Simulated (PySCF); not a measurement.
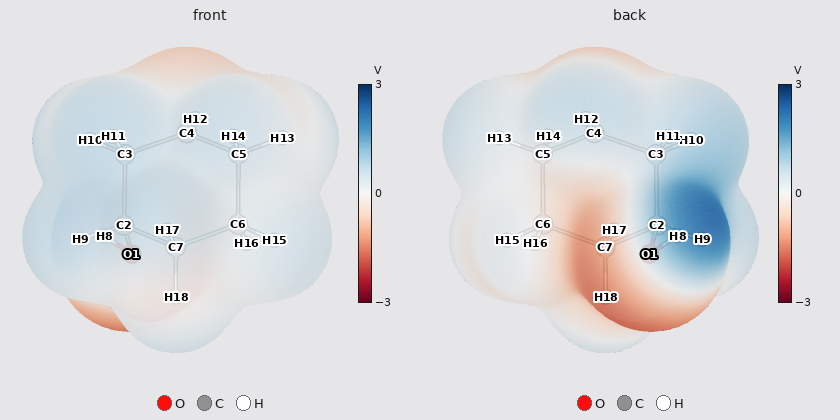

Figure. C6H11O (doublet). The molecular electrostatic potential painted on the density surface at 0.002 e/bohr³, seen from the front and from behind; red is negative and blue positive.

Geometry: GFN2-xTB.

The calculation used UKS B3LYP, pcH-1 on C H O, non-relativistic, mean-field spin-orbit, GIAO in PySCF 2.14.0, density-fitted response routines.

| atom | x (Å) | y (Å) | z (Å) |
| --- | --- | --- | --- |
| O | 1.7390 | -1.1270 | -0.0361 |
| C | 0.8892 | -0.3822 | -0.8779 |
| C | 0.8380 | 1.1169 | -0.4703 |
| C | 0.1750 | 1.2697 | 0.8408 |
| C | -1.1721 | 0.6736 | 0.9698 |
| C | -1.1042 | -0.8232 | 0.5971 |
| C | -0.5101 | -0.9930 | -0.7968 |
| H | 2.5810 | -0.6667 | 0.0447 |
| H | 1.2565 | -0.4470 | -1.9184 |
| H | 1.8517 | 1.5249 | -0.4584 |
| H | 0.2713 | 1.6315 | -1.2551 |
| H | 0.7660 | 1.4567 | 1.7200 |
| H | -1.5607 | 0.7874 | 1.9820 |
| H | -1.8704 | 1.1569 | 0.2759 |
| H | -2.1035 | -1.2610 | 0.6327 |
| H | -0.4701 | -1.3433 | 1.3156 |
| H | -1.1486 | -0.5127 | -1.5410 |
| H | -0.4368 | -2.0553 | -1.0362 |

Question: Which sites attract a positive test charge, and which a negative one?

Answer: A positive charge is drawn to the negative regions and a negative charge to the positive ones. The most negative region (about −1.6 V) lies over O1, the most positive (about +2.3 V) over H8. O1 is a likely acceptor of a hydrogen bond.

Cost: the PySCF run behind this (18 atoms in its input) needed 56 s (wall time) on one thread of Arm Neoverse V2, with a peak memory of 1 GiB. The host was shared, so the time is rough.
